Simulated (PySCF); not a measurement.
## Sn₄S₄Cl₈: geometry relaxation

The run: geometry relaxation of Sn₄S₄Cl₈ (cyclo-(Cl2SnS)4). Method and program: PBE0-D3(BJ)/def2-SVP geometry optimisation, gas phase (PySCF 2.14.0).

It belongs to a series of runs on one base structure; here: Cl, n=4.

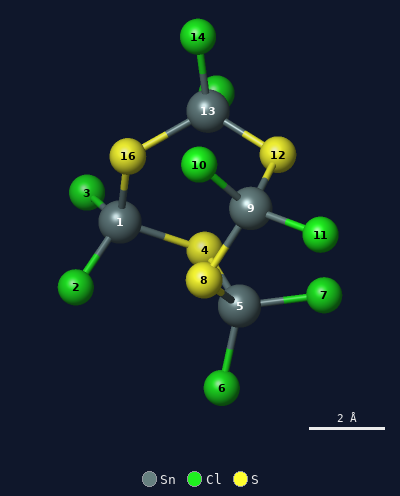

The input geometry (ball-and-stick view, seen at a tilt; atoms are numbered from 1 in the order of the input). Sticks mark near contacts.

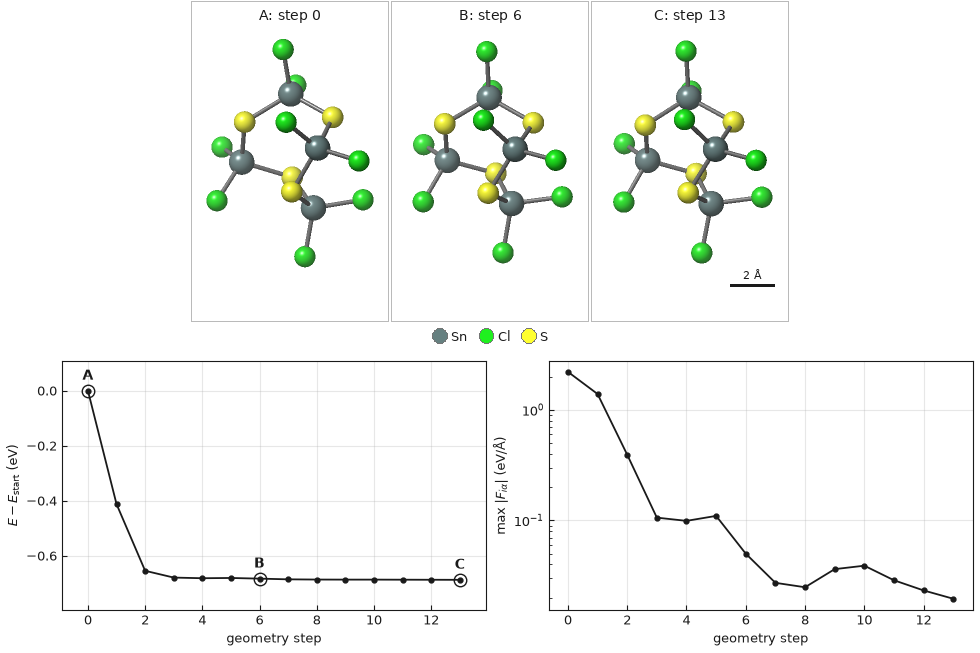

Frames of the relaxation (ball-and-stick view, seen at a tilt) above the curves, on which the letters mark them (steps are counted from 0).

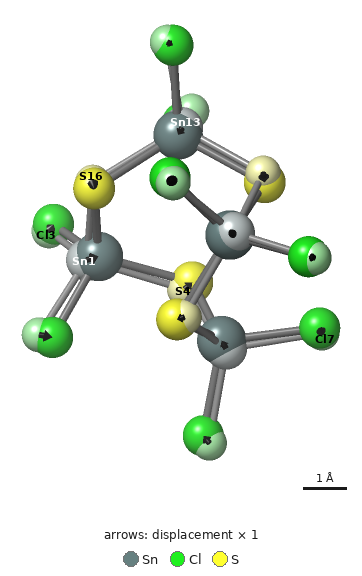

Start (faint) and end (solid) with the displacements as black arrows, at true length (ball-and-stick view, seen at a tilt). The two geometries are laid on each other by the best rigid fit. The largest move after the best rigid fit is that of Cl15, 0.35 Å. Largest moves by element: Cl 0.35 Å, S 0.34 Å, Sn 0.31 Å. Among the contacts that change: S4–Sn5 2.531 → 2.401 Å, Sn1–S4 2.483 → 2.403 Å, Sn13–S16 2.483 → 2.410 Å, Sn1–Cl3 2.248 → 2.321 Å. Among the angles that change: Sn1–S16–Sn13 110.5° → 98.2°, Sn9–S12–Sn13 108.1° → 98.7°, Sn1–S4–Sn5 108.9° → 100.2°. After 13 geometry steps the energy has fallen by 0.687 eV. Largest force component: 2.2 eV/Å at the start, 0.02 eV/Å at the end. (Atoms are counted from 1 in the order of the input.)

The input and output of the run follow.

### Input file
```
{"job": {"xc": "PBE0", "basis": "def2-SVP", "d3": "d3bj", "grid": 1, "maxiter": 40, "shake": 0.03, "kind": "geom"}, "charge": 0, "multiplicity": 1}
Sn     0.596560    -1.171940     2.499580
Cl     0.195550    -3.388090     2.309080
Cl     1.125780    -0.609280     4.610720
S     -1.485890     0.104170     2.054750
Sn    -2.615200    -0.856840     0.003260
Cl    -4.126110    -2.474050     0.559440
Cl    -3.714580     0.876780    -1.007680
S     -0.880030    -1.788330    -1.508290
Sn     0.067760     0.075790    -2.685890
Cl     2.194110    -0.585750    -3.338900
Cl    -1.184920     0.480160    -4.609800
S      0.186840     2.128240    -1.374950
Sn     1.909850     1.889810     0.202160
Cl     3.915350     2.630360    -0.653660
Cl     1.465690     3.107000     2.083600
S      2.314900    -0.451980     0.923000
```

The first line tells a small driver script what to run in PySCF; the rest is the geometry in Å.

Launched with:
```bash
OMP_NUM_THREADS=2 python <driver script> task.json out
```

### Log
```
step   0  E = -6128.81340804  max force = 0.042955
step   1  E = -6128.82855536  max force = 0.027081
step   2  E = -6128.83746052  max force = 0.007648
step   3  E = -6128.83836654  max force = 0.002063
step   4  E = -6128.83845324  max force = 0.001930
step   5  E = -6128.83841939  max force = 0.002139
step   6  E = -6128.83850829  max force = 0.000974
step   7  E = -6128.83860155  max force = 0.000532
step   8  E = -6128.83863062  max force = 0.000484
step   9  E = -6128.83863942  max force = 0.000706
step  10  E = -6128.83863945  max force = 0.000758
step  11  E = -6128.83864990  max force = 0.000559
step  12  E = -6128.83865816  max force = 0.000453
step  13  E = -6128.83866754  max force = 0.000381
optimisation converged
```

### Trajectory as extended XYZ (Å, eV, eV/Å), 14 frames, from step=0 to step=13
```
16
Properties=species:S:1:pos:R:3:forces:R:3 step=0 energy=-166773.50749
Sn    0.5966   -1.1719    2.4996   -0.7424   1.7642  -2.0091
Cl    0.1956   -3.3881    2.3091   -0.0882  -1.1451  -0.1354
Cl    1.1258   -0.6093    4.6107    0.3588   0.2700   1.2618
S    -1.4859    0.1042    2.0547   -0.1271  -0.5879  -0.6971
Sn   -2.6152   -0.8568    0.0033    2.2089   0.3522   0.7480
Cl   -4.1261   -2.4741    0.5594   -0.3842  -0.4764   0.1602
Cl   -3.7146    0.8768   -1.0077   -0.2376   0.4648  -0.2820
S    -0.8800   -1.7883   -1.5083   -0.5096  -0.0250   0.3674
Sn    0.0678    0.0758   -2.6859   -0.1197   0.1557   0.4102
Cl    2.1941   -0.5857   -3.3389    0.0075   0.0048   0.0217
Cl   -1.1849    0.4802   -4.6098    0.1226   0.0788   0.1861
S     0.1868    2.1282   -1.3749   -0.8088   0.1287  -0.6874
Sn    1.9099    1.8898    0.2022    0.2765  -1.6349   0.4191
Cl    3.9154    2.6304   -0.6537    0.3134   0.0699  -0.1050
Cl    1.4657    3.1070    2.0836   -0.1969   0.4174   0.4729
S     2.3149   -0.4520    0.9230   -0.0731   0.1629  -0.1313
16
Properties=species:S:1:pos:R:3:forces:R:3 step=1 energy=-166773.91967
Sn    0.5725   -1.1292    2.4043   -0.5182   1.0844  -1.0472
Cl    0.1025   -3.3661    2.2177   -0.0308  -0.5457  -0.0653
Cl    1.1704   -0.5834    4.5422    0.1676   0.0850   0.5483
S    -1.4510    0.1987    2.0023   -0.1159  -0.4371  -0.4674
Sn   -2.5326   -0.8225    0.0184    1.3926   0.2201   0.5258
Cl   -4.0627   -2.4274    0.6320   -0.1629  -0.1993   0.0781
Cl   -3.6185    0.8825   -1.0907   -0.1322   0.2509  -0.1322
S    -0.8219   -1.8229   -1.4264   -0.3808  -0.1279   0.2803
Sn    0.0561    0.0599   -2.6172   -0.0603   0.1380   0.2548
Cl    2.2083   -0.5222   -3.2620    0.0268  -0.0380   0.0216
Cl   -1.2019    0.4278   -4.5370    0.0797   0.0764   0.1009
S     0.0901    2.1137   -1.3314   -0.5656   0.1613  -0.3968
Sn    1.8636    1.8331    0.2097    0.2267  -1.0237   0.3036
Cl    3.8575    2.6115   -0.6661    0.1548   0.0409  -0.0569
Cl    1.4367    3.0126    2.1423   -0.1173   0.2194   0.1965
S     2.2964   -0.5002    0.8282    0.0358   0.0953  -0.1441
16
Properties=species:S:1:pos:R:3:forces:R:3 step=2 energy=-166774.16199
Sn    0.5404   -1.0661    2.2601   -0.1415   0.3915  -0.2804
Cl   -0.0236   -3.3064    2.0779   -0.0152  -0.1824   0.0148
Cl    1.2260   -0.5696    4.4081    0.0583   0.0024   0.2089
S    -1.4036    0.3302    1.9367   -0.0612  -0.0987  -0.0200
Sn   -2.4241   -0.7745    0.0544    0.3933   0.0223   0.1294
Cl   -3.9729   -2.3435    0.7477   -0.0573  -0.0605  -0.0003
Cl   -3.4959    0.8832   -1.1663   -0.1108   0.0806  -0.0683
S    -0.7507   -1.8798   -1.2925   -0.1786  -0.1229   0.0454
Sn    0.0456    0.0294   -2.5079   -0.0074   0.0598   0.0529
Cl    2.2326   -0.4687   -3.1172    0.0399  -0.0340   0.0001
Cl   -1.1963    0.3551   -4.4381    0.0291   0.0437   0.0093
S    -0.0468    2.0953   -1.2673   -0.2181   0.0751  -0.1374
Sn    1.8009    1.7592    0.2053    0.2043  -0.3051   0.0754
Cl    3.7638    2.6039   -0.6987    0.0303   0.0384  -0.0317
Cl    1.3947    2.8828    2.1911   -0.0492   0.1055   0.0560
S     2.2756   -0.5645    0.6732    0.0842  -0.0158  -0.0541
16
Properties=species:S:1:pos:R:3:forces:R:3 step=3 energy=-166774.18665
Sn    0.5344   -1.0189    2.2364    0.0029   0.0729   0.0275
Cl   -0.0195   -3.2794    2.0900    0.0202   0.0398   0.0139
Cl    1.2250   -0.5239    4.3998   -0.0087  -0.0182  -0.0256
S    -1.4196    0.3517    1.9239    0.0122  -0.0029   0.0627
Sn   -2.4223   -0.7837    0.0649   -0.0030   0.0382  -0.0027
Cl   -3.9564   -2.3664    0.7791   -0.0041   0.0131  -0.0158
Cl   -3.5489    0.8501   -1.1624    0.0107  -0.0346   0.0132
S    -0.7937   -1.9100   -1.2963   -0.0245  -0.0033  -0.0758
Sn    0.0344    0.0183   -2.4840    0.0135  -0.0126   0.0344
Cl    2.2291   -0.4994   -3.0657   -0.0122  -0.0096   0.0007
Cl   -1.1639    0.3963   -4.4301   -0.0146  -0.0248  -0.0015
S    -0.0639    2.0871   -1.2535   -0.0194  -0.0186   0.0206
Sn    1.8255    1.7347    0.1913    0.1061   0.0298  -0.0274
Cl    3.7716    2.5870   -0.7518   -0.0389   0.0219   0.0007
Cl    1.4330    2.8999    2.1666   -0.0243  -0.0175  -0.0524
S     2.3008   -0.5772    0.6583   -0.0158  -0.0734   0.0273
16
Properties=species:S:1:pos:R:3:forces:R:3 step=4 energy=-166774.18900
Sn    0.5573   -0.9953    2.2435    0.0297  -0.0153   0.0992
Cl    0.0144   -3.2609    2.1140    0.0143   0.0572   0.0001
Cl    1.2547   -0.5025    4.4076   -0.0172  -0.0081  -0.0582
S    -1.4037    0.3593    1.9397   -0.0305  -0.0041   0.0003
Sn   -2.4170   -0.7715    0.0781   -0.0330   0.0340   0.0273
Cl   -3.9764   -2.3326    0.7885    0.0243   0.0123   0.0009
Cl   -3.5344    0.8701   -1.1478    0.0106  -0.0269   0.0213
S    -0.8321   -1.9324   -1.3043   -0.0161  -0.0054  -0.0311
Sn    0.0189   -0.0132   -2.4843    0.0204   0.0007  -0.0128
Cl    2.2106   -0.5489   -3.0619   -0.0112   0.0020  -0.0018
Cl   -1.1744    0.3719   -4.4319   -0.0176  -0.0309  -0.0142
S    -0.0758    2.0572   -1.2616    0.0437  -0.0190   0.0588
Sn    1.8323    1.7254    0.1712    0.0499   0.0485  -0.0725
Cl    3.7567    2.6157   -0.7790   -0.0468   0.0055  -0.0065
Cl    1.4087    2.9022    2.1324    0.0086  -0.0154  -0.0161
S     2.3258   -0.5784    0.6620   -0.0291  -0.0351   0.0051
16
Properties=species:S:1:pos:R:3:forces:R:3 step=5 energy=-166774.18808
Sn    0.5847   -0.9446    2.2651    0.0671  -0.0738   0.1100
Cl    0.0553   -3.2144    2.1864   -0.0037   0.0320  -0.0231
Cl    1.2983   -0.4267    4.4169   -0.0145   0.0154  -0.0610
S    -1.3933    0.3775    1.9631   -0.0288   0.0306  -0.0113
Sn   -2.4139   -0.7682    0.1154   -0.0488  -0.0108  -0.0075
Cl   -3.9674   -2.3279    0.8407    0.0198   0.0039   0.0166
Cl   -3.5607    0.8578   -1.1016    0.0159   0.0047   0.0046
S    -0.8842   -1.9549   -1.3094   -0.0087   0.0060   0.0408
Sn   -0.0158   -0.0456   -2.4875   -0.0065   0.0035  -0.0555
Cl    2.1663   -0.5993   -3.0832   -0.0003   0.0082   0.0068
Cl   -1.2245    0.3404   -4.4266    0.0039  -0.0238  -0.0100
S    -0.0865    2.0220   -1.2625    0.0617  -0.0083   0.0525
Sn    1.8634    1.7072    0.1175   -0.0210   0.0260  -0.0579
Cl    3.7451    2.6172   -0.8873   -0.0084   0.0023  -0.0019
Cl    1.4533    2.9150    2.0620    0.0112  -0.0262   0.0183
S     2.3456   -0.5896    0.6574   -0.0391   0.0104  -0.0215
16
Properties=species:S:1:pos:R:3:forces:R:3 step=6 energy=-166774.19050
Sn    0.5933   -0.9380    2.2624    0.0253  -0.0250   0.0501
Cl    0.0527   -3.2033    2.1860   -0.0081   0.0022  -0.0114
Cl    1.3245   -0.4141    4.4032   -0.0021   0.0161  -0.0119
S    -1.3855    0.3910    1.9696   -0.0110   0.0012  -0.0158
Sn   -2.4177   -0.7591    0.1302   -0.0126  -0.0053   0.0066
Cl   -3.9665   -2.3161    0.8694    0.0071  -0.0045   0.0087
Cl   -3.5647    0.8637   -1.0893    0.0057   0.0109  -0.0038
S    -0.8938   -1.9537   -1.2947   -0.0074   0.0098   0.0250
Sn   -0.0209   -0.0543   -2.4878   -0.0259  -0.0045  -0.0238
Cl    2.1638   -0.6093   -3.0716    0.0097   0.0087  -0.0081
Cl   -1.2238    0.3117   -4.4347    0.0070  -0.0063   0.0026
S    -0.0904    2.0175   -1.2668    0.0273  -0.0040   0.0077
Sn    1.8630    1.7045    0.1018   -0.0062   0.0084  -0.0272
Cl    3.7367    2.6265   -0.9046    0.0016   0.0000  -0.0029
Cl    1.4564    2.8935    2.0584    0.0150  -0.0009   0.0193
S     2.3386   -0.5944    0.6349   -0.0254  -0.0065  -0.0151
16
Properties=species:S:1:pos:R:3:forces:R:3 step=7 energy=-166774.19304
Sn    0.5940   -0.9274    2.2710   -0.0071   0.0231  -0.0206
Cl    0.0349   -3.1875    2.2205   -0.0106  -0.0141  -0.0021
Cl    1.3483   -0.3701    4.3921    0.0033   0.0038   0.0248
S    -1.3835    0.4074    1.9741    0.0017  -0.0167  -0.0105
Sn   -2.4210   -0.7551    0.1448    0.0137   0.0089   0.0213
Cl   -3.9546   -2.3206    0.8970   -0.0085   0.0005  -0.0001
Cl   -3.5744    0.8580   -1.0810   -0.0008   0.0128  -0.0076
S    -0.8961   -1.9466   -1.2800    0.0061  -0.0011  -0.0056
Sn   -0.0325   -0.0528   -2.4921   -0.0194  -0.0190   0.0212
Cl    2.1518   -0.5995   -3.0891    0.0012   0.0000   0.0031
Cl   -1.2454    0.2997   -4.4341    0.0077   0.0109  -0.0030
S    -0.0867    2.0191   -1.2676   -0.0026   0.0040  -0.0273
Sn    1.8733    1.6900    0.0820    0.0102  -0.0177   0.0181
Cl    3.7453    2.6025   -0.9347    0.0150   0.0055   0.0001
Cl    1.4964    2.8665    2.0530   -0.0014   0.0109   0.0012
S     2.3158   -0.6177    0.6107   -0.0085  -0.0118  -0.0131
16
Properties=species:S:1:pos:R:3:forces:R:3 step=8 energy=-166774.19383
Sn    0.5904   -0.9287    2.2708    0.0058   0.0194  -0.0184
Cl    0.0220   -3.1869    2.2178   -0.0078  -0.0072   0.0031
Cl    1.3495   -0.3734    4.3914    0.0007  -0.0004   0.0158
S    -1.3837    0.4108    1.9771   -0.0005   0.0005  -0.0015
Sn   -2.4242   -0.7479    0.1491    0.0075   0.0011  -0.0004
Cl   -3.9618   -2.3098    0.9010   -0.0045   0.0025  -0.0024
Cl   -3.5711    0.8695   -1.0780    0.0023   0.0080  -0.0020
S    -0.9016   -1.9443   -1.2752    0.0003   0.0045  -0.0095
Sn   -0.0318   -0.0558   -2.4916   -0.0170  -0.0188   0.0249
Cl    2.1530   -0.6086   -3.0821    0.0022  -0.0004  -0.0028
Cl   -1.2363    0.2964   -4.4389    0.0003   0.0079   0.0003
S    -0.0782    2.0216   -1.2764   -0.0028   0.0027  -0.0185
Sn    1.8773    1.6868    0.0788    0.0128  -0.0186   0.0194
Cl    3.7550    2.5962   -0.9318    0.0080  -0.0002   0.0019
Cl    1.4990    2.8646    2.0495    0.0020   0.0031  -0.0048
S     2.3082   -0.6247    0.6048   -0.0093  -0.0043  -0.0048
16
Properties=species:S:1:pos:R:3:forces:R:3 step=9 energy=-166774.19407
Sn    0.5788   -0.9194    2.2748    0.0149  -0.0015   0.0135
Cl   -0.0342   -3.1677    2.2383    0.0013   0.0223   0.0123
Cl    1.3589   -0.3555    4.3881   -0.0091  -0.0185  -0.0198
S    -1.3800    0.4401    1.9814   -0.0031   0.0352   0.0178
Sn   -2.4334   -0.7156    0.1633   -0.0239  -0.0097  -0.0363
Cl   -3.9859   -2.2609    0.9208    0.0055   0.0060  -0.0085
Cl   -3.5573    0.9130   -1.0730    0.0102  -0.0036   0.0146
S    -0.9326   -1.9392   -1.2611   -0.0091   0.0057  -0.0137
Sn   -0.0398   -0.0714   -2.4901    0.0097   0.0090   0.0099
Cl    2.1400   -0.6500   -3.0781   -0.0018  -0.0030  -0.0081
Cl   -1.2293    0.2926   -4.4447   -0.0149  -0.0087   0.0083
S    -0.0395    2.0220   -1.3015    0.0137  -0.0087   0.0053
Sn    1.9064    1.6559    0.0630   -0.0004   0.0133  -0.0075
Cl    3.8028    2.5504   -0.9300   -0.0063  -0.0200   0.0053
Cl    1.5314    2.8396    2.0325    0.0102  -0.0165  -0.0131
S     2.2793   -0.6678    0.5826    0.0030  -0.0014   0.0198
16
Properties=species:S:1:pos:R:3:forces:R:3 step=10 energy=-166774.19407
Sn    0.5696   -0.9127    2.2801    0.0094  -0.0035   0.0228
Cl   -0.0665   -3.1547    2.2513    0.0037   0.0252   0.0121
Cl    1.3544   -0.3493    4.3921   -0.0089  -0.0194  -0.0276
S    -1.3807    0.4572    1.9817   -0.0047   0.0390   0.0143
Sn   -2.4377   -0.6997    0.1664   -0.0280  -0.0108  -0.0351
Cl   -3.9960   -2.2393    0.9236    0.0072   0.0079  -0.0074
Cl   -3.5508    0.9339   -1.0731    0.0099  -0.0027   0.0171
S    -0.9465   -1.9351   -1.2577   -0.0118   0.0018  -0.0081
Sn   -0.0431   -0.0765   -2.4905    0.0227   0.0182  -0.0060
Cl    2.1312   -0.6694   -3.0855   -0.0043  -0.0049  -0.0033
Cl   -1.2338    0.2951   -4.4431   -0.0165  -0.0145   0.0078
S    -0.0150    2.0218   -1.3120    0.0168  -0.0080   0.0167
Sn    1.9253    1.6382    0.0571   -0.0086   0.0201  -0.0214
Cl    3.8335    2.5167   -0.9286   -0.0045  -0.0242   0.0039
Cl    1.5547    2.8291    2.0232    0.0080  -0.0231  -0.0093
S     2.2671   -0.6893    0.5815    0.0098  -0.0012   0.0235
16
Properties=species:S:1:pos:R:3:forces:R:3 step=11 energy=-166774.19436
Sn    0.5693   -0.9106    2.2824    0.0013   0.0013   0.0169
Cl   -0.0669   -3.1520    2.2567    0.0002   0.0167   0.0083
Cl    1.3523   -0.3471    4.3944   -0.0058  -0.0151  -0.0202
S    -1.3814    0.4589    1.9809   -0.0041   0.0288   0.0058
Sn   -2.4375   -0.6993    0.1646   -0.0191  -0.0080  -0.0223
Cl   -3.9958   -2.2398    0.9195    0.0051   0.0073  -0.0036
Cl   -3.5499    0.9356   -1.0731    0.0067   0.0025   0.0134
S    -0.9481   -1.9350   -1.2610   -0.0098   0.0004  -0.0024
Sn   -0.0442   -0.0759   -2.4918    0.0247   0.0168  -0.0099
Cl    2.1287   -0.6699   -3.0910   -0.0056  -0.0048   0.0004
Cl   -1.2393    0.2966   -4.4415   -0.0128  -0.0126   0.0060
S    -0.0124    2.0210   -1.3114    0.0152  -0.0048   0.0160
Sn    1.9277    1.6360    0.0573   -0.0104   0.0133  -0.0238
Cl    3.8372    2.5114   -0.9278    0.0004  -0.0207   0.0005
Cl    1.5575    2.8269    2.0230    0.0059  -0.0174  -0.0037
S     2.2685   -0.6906    0.5852    0.0082  -0.0037   0.0184
16
Properties=species:S:1:pos:R:3:forces:R:3 step=12 energy=-166774.19458
Sn    0.5677   -0.9080    2.2842   -0.0051   0.0055   0.0109
Cl   -0.0706   -3.1484    2.2614   -0.0030   0.0084   0.0051
Cl    1.3500   -0.3457    4.3961   -0.0020  -0.0104  -0.0109
S    -1.3825    0.4619    1.9804   -0.0024   0.0197  -0.0014
Sn   -2.4373   -0.6981    0.1634   -0.0121  -0.0054  -0.0115
Cl   -3.9950   -2.2400    0.9162    0.0019   0.0069  -0.0004
Cl   -3.5491    0.9383   -1.0721    0.0036   0.0066   0.0094
S    -0.9492   -1.9341   -1.2631   -0.0083  -0.0004   0.0019
Sn   -0.0446   -0.0749   -2.4927    0.0233   0.0142  -0.0130
Cl    2.1270   -0.6699   -3.0950   -0.0054  -0.0052   0.0024
Cl   -1.2443    0.2969   -4.4397   -0.0088  -0.0093   0.0039
S    -0.0092    2.0210   -1.3112    0.0118  -0.0028   0.0133
Sn    1.9306    1.6331    0.0566   -0.0087   0.0061  -0.0227
Cl    3.8420    2.5036   -0.9283    0.0055  -0.0169  -0.0020
Cl    1.5621    2.8235    2.0224    0.0034  -0.0121   0.0005
S     2.2682   -0.6931    0.5879    0.0064  -0.0048   0.0146
16
Properties=species:S:1:pos:R:3:forces:R:3 step=13 energy=-166774.19484
Sn    0.5649   -0.9052    2.2862   -0.0096   0.0078   0.0075
Cl   -0.0770   -3.1441    2.2661   -0.0056   0.0025   0.0022
Cl    1.3473   -0.3448    4.3980    0.0007  -0.0060  -0.0037
S    -1.3841    0.4662    1.9798    0.0000   0.0126  -0.0067
Sn   -2.4377   -0.6957    0.1625   -0.0064  -0.0036  -0.0041
Cl   -3.9948   -2.2388    0.9138   -0.0008   0.0069   0.0018
Cl   -3.5488    0.9428   -1.0701    0.0017   0.0094   0.0057
S    -0.9511   -1.9324   -1.2649   -0.0069   0.0009   0.0048
Sn   -0.0445   -0.0739   -2.4939    0.0190   0.0092  -0.0142
Cl    2.1256   -0.6712   -3.0988   -0.0051  -0.0054   0.0037
Cl   -1.2482    0.2971   -4.4385   -0.0048  -0.0060   0.0021
S    -0.0043    2.0214   -1.3118    0.0076  -0.0009   0.0101
Sn    1.9345    1.6290    0.0552   -0.0045  -0.0003  -0.0196
Cl    3.8492    2.4929   -0.9290    0.0087  -0.0140  -0.0032
Cl    1.5675    2.8195    2.0211    0.0018  -0.0077   0.0031
S     2.2671   -0.6969    0.5908    0.0043  -0.0052   0.0105
```

### Key numbers

```tsv
quantity	value
outcome	converged
total energy	−6128.838668 hartree
dipole moment	0.22 D
point group	C1
hardware	2 CPU threads, shared host
wall time	21 min (CPU time 45 min)
peak memory	5 GiB
```

Hardware: 2 threads of AMD EPYC 7R43. The machine was shared with other jobs.
